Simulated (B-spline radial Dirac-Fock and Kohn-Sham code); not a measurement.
Atomic Ts. Level of theory: Dirac partial waves in the static Dirac–Fock field with Furness–McCarthy exchange, no polarisation or absorption; calculated with a B-spline radial code.

Predict the main features of the following plot. Differential cross section for elastic electron scattering against angle at 301 eV and 540 eV, computed at the marked angles.

At 301 eV the cross section is 220 bohr²/sr at 0°, 0.13 at 90° and 2.4 at 180°, with minima near 30°, 60°, 90°, 120° and 150°; the integral is 27.1 bohr². At 540 eV the cross section is 216 bohr²/sr at 0°, 0.016 at 90° and 1.4 at 180°, with minima near 50°, 90°, 120° and 150°; the integral is 18.4 bohr².

The computed plot:

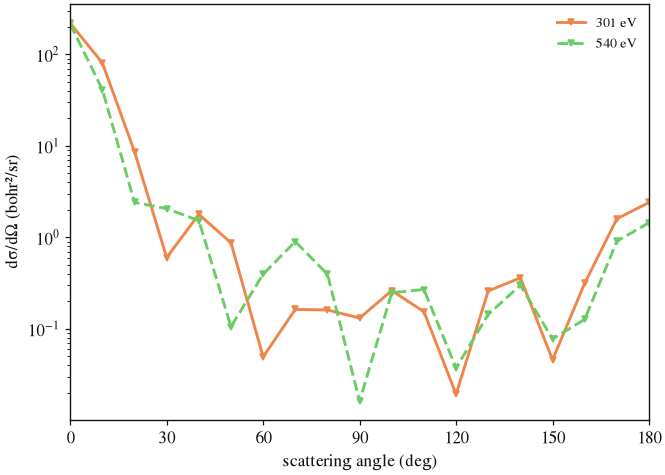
